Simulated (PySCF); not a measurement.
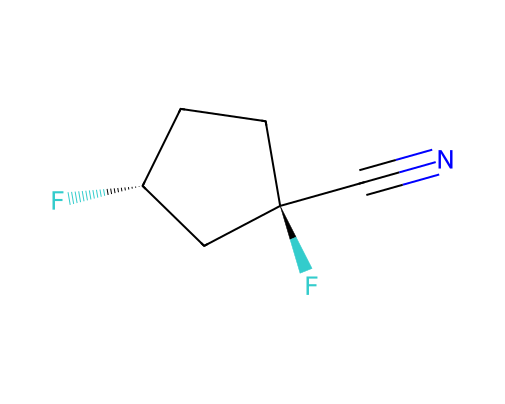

A structural formula.

**Transcribe the drawing into SMILES.**

N#C[C@@]1(F)CC[C@@H](F)C1

**Give the formula, hydrogens included.**

C6H7F2N.

**An optimisation with PBE0-D3(BJ)/def2-SVP gave a structure of which point group?**

C1.

More results for the same structure follow; atom numbers are the same in all pictures, views and colours differ. Computed geometry: PBE0-D3(BJ)/def2-SVP optimisation. No frequency run is at hand to confirm it as a minimum.

**Ring current**

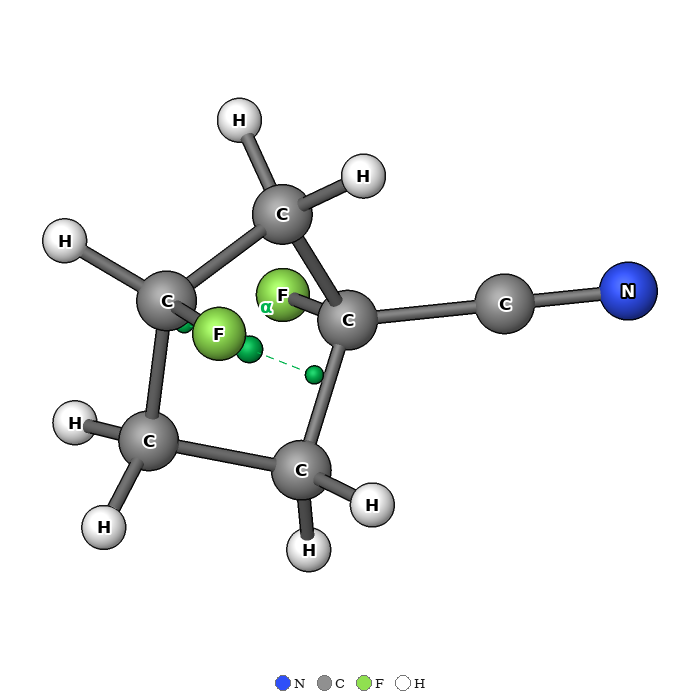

The small points mark where nucleus-independent chemical shifts (NICS) were computed: at the centre of each lettered ring and 1 Å above and below it. No frequency run is at hand to confirm it as a minimum. Properties computed with GIAO PBE0/pcSseg-1 NMR shielding, non-relativistic, IEF-PCM dichloromethane (PySCF 2.14.0).

Give NICS(0), NICS(1) and the out-of-plane component NICS(1)zz for each ring (means of the two sides).

```tsv
ring	members	NICS(0)	NICS(1)	NICS(1)zz
α	C5	−3.9	−3.8	−2.9
```

Values in ppm.

**What do the values say about the ring currents?**

Ring α: weak, as in a non-aromatic ring. NICS is one index among several.

**Dipole moment**

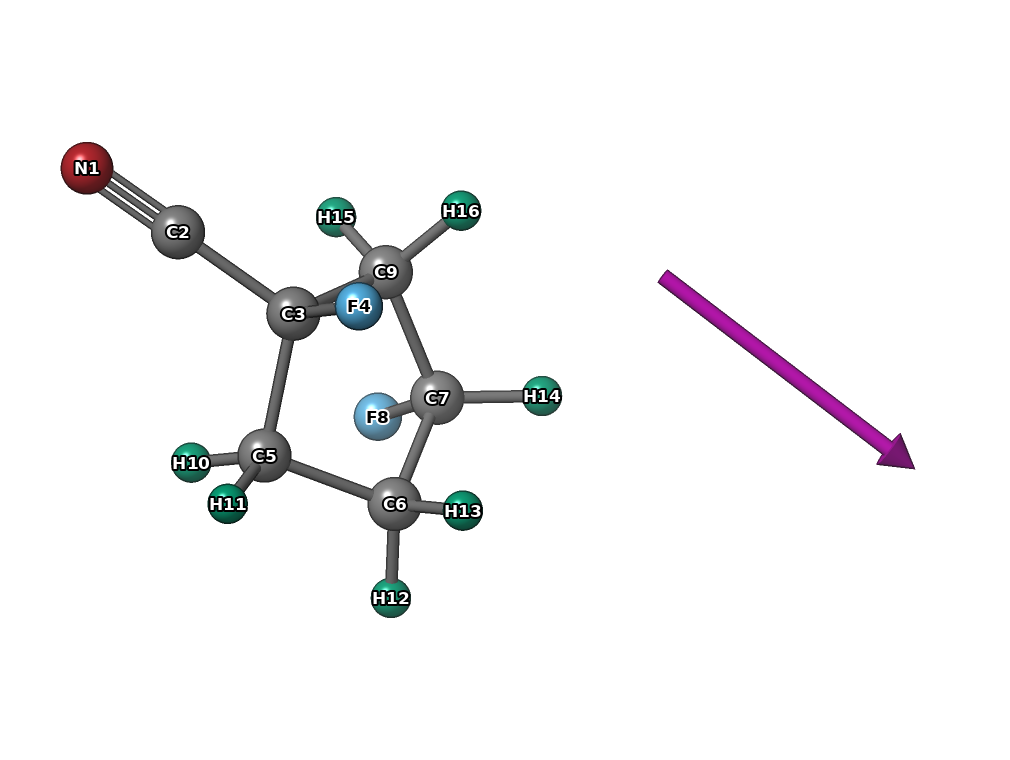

The arrow beside the molecule shows the direction of the dipole moment, from the negative to the positive end (its length means nothing). No frequency run is at hand to confirm it as a minimum. Level of theory: CAM-B3LYP/def2-SVPD in chloroform (IEF-PCM) (PySCF 2.14.0).

**How large is the dipole moment?**

4.59 D; it points from the side of N1 to the side of H12, H14 (the outermost atoms at the two ends).

**Charges**

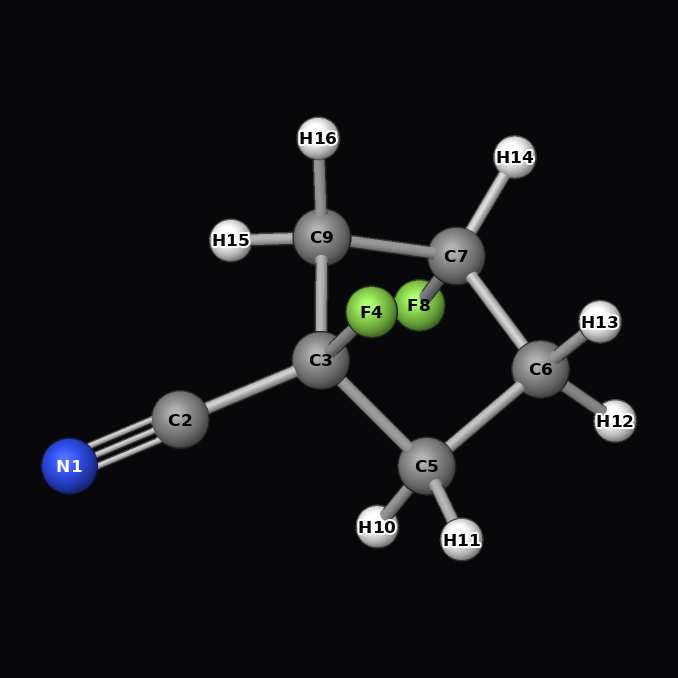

The questions are on Hirshfeld charges. No frequency run is at hand to confirm it as a minimum. Level of theory: PBE0/pcSseg-1 in chloroform (IEF-PCM) (PySCF 2.14.0).

**Which atom carries the highest charge (most positive or least negative)?**

C3 (0.13 e).

**And the lowest?**

N1 (−0.24 e).

Give the Hirshfeld charges atom by atom.

```csv
atom,value (e)
N1,−0.24
C2,0.09
C3,0.13
F4,−0.10
C5,−0.07
C6,−0.08
C7,0.07
F8,−0.12
C9,−0.08
H10,0.06
H11,0.06
H12,0.06
H13,0.05
H14,0.06
H15,0.06
H16,0.06
```

Wall times with 16 atoms in the input: PBE0/pcSseg-1 NMR shielding (2 runs), 52 to 56 s each; TDDFT CAM-B3LYP/def2-SVPD, 2 min; PBE0-D3(BJ)/def2-SVP geometry optimisation, 2.5 min. They ran on one thread of Arm Neoverse N1. The times give a sense of scale, and aren't a controlled comparison. The hosts were shared with other jobs.
